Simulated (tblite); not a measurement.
Run report: C$_{3}$H$_{7}$Al, frequency calculation

C$_{3}$H$_{7}$Al, computed with GFN2-xTB harmonic vibrations, gas phase (tblite 0.8.0).

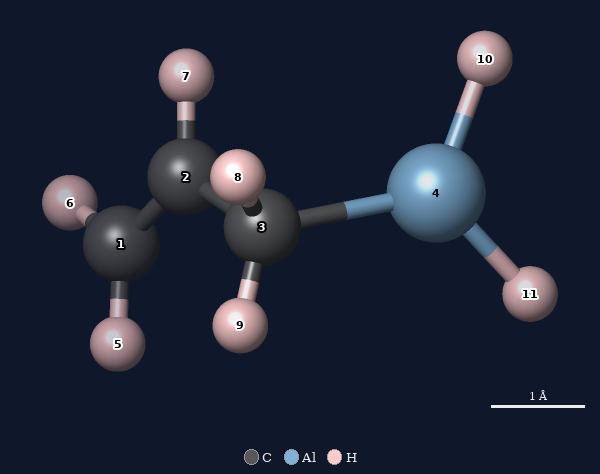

**Figure 1.** The structure (ball-and-stick view, seen at a tilt; atoms are numbered from 1 in the order of the input). Sticks mark near contacts. Bond lengths as drawn: Al–C 2.00 Å, Al–H 1.55 Å, C–C 1.32 to 1.50 Å and C–H 1.08 to 1.10 Å.

The input
```
{"job": {"kind": "ir", "xc": "GFN2-xTB", "basis": "xTB"}, "charge": 0, "multiplicity": 1}
C     -1.732862     0.497006    -0.494312
C     -0.734718     0.382818     0.368852
C      0.174867    -0.801746     0.489973
Al     1.915355    -0.099392    -0.206661
H     -1.981742    -0.296960    -1.180062
H     -2.340576     1.384352    -0.550664
H     -0.524710     1.202425     1.050588
H      0.232002    -1.096986     1.548676
H     -0.239921    -1.651497    -0.069009
H      2.688129     1.014800     0.541520
H      2.563533    -0.532831    -1.543906
```

The first line tells a small driver script what to run in tblite; the rest is the geometry in Å.

Run on 1 CPU thread, shared host.

Run as:
```bash
OMP_NUM_THREADS=1 python <driver script> task.json out
```

The program's output
```
mode    cm-1     km/mol
  1     -50.7      0.23
  2      49.3      0.15
  3      85.0      1.16
  4     318.0     13.27
  5     399.7     15.47
  6     544.9     12.42
  7     561.2     97.09
  8     634.3    135.43
  9     660.5     77.64
 10     785.9    526.58
 11     864.4     18.46
 12     933.5     15.27
 13     994.1     19.46
 14    1006.7     20.90
 15    1081.8     74.30
 16    1159.6      7.12
 17    1286.8      5.78
 18    1394.4      7.03
 19    1422.7      4.59
 20    1686.9     50.37
 21    1769.8    395.42
 22    1776.7    245.74
 23    2856.6     19.76
 24    2890.0     20.67
 25    2998.1     42.25
 26    3092.6     21.15
 27    3118.9     50.79
ZPE 205.895  H(298)-E 226.659  G(298)-E 127.356 kJ/mol  S 333.06 J/(mol K)
```

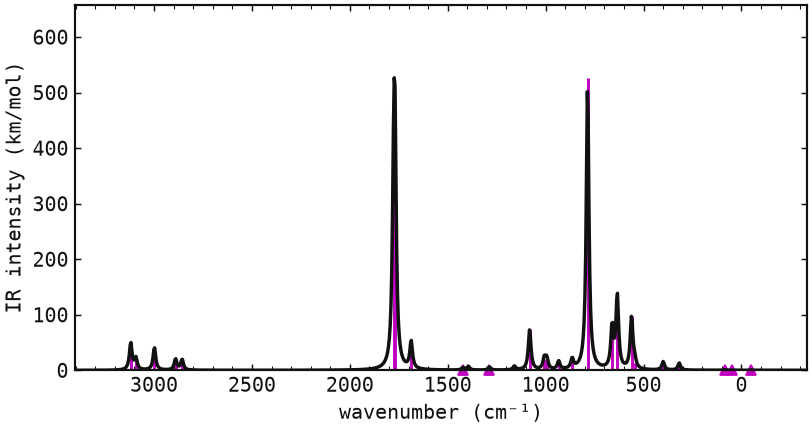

**Figure 2.** Harmonic infrared spectrum, unscaled: sticks (degenerate modes added up, dark ones marked on the axis) with a Lorentzian envelope of 16 cm⁻¹ full width, scaled to the tallest stick; imaginary modes are drawn at negative wavenumbers. 27 modes from 51i to 3119 cm⁻¹, 1 imaginary beyond 8i (51i cm⁻¹): not a clean minimum; so soft a mode can be a shallow saddle, an incomplete relaxation or noise of the force constants. The strongest line is at 786 cm⁻¹ (527 km/mol).

Summary

```json
{"quantity": "outcome", "value": "converged"}
{"quantity": "total energy", "value": "−299.4063 eV"}
{"quantity": "zero-point energy", "value": "49.2100 kcal/mol"}
{"quantity": "peak memory", "value": "0.19 GiB"}
```

Run time: the GFN2-xTB harmonic vibrations run behind this (11 atoms in its input) took 0.18 s of wall time on one thread of Arm Neoverse V2. The machine was shared, so the time is rough.
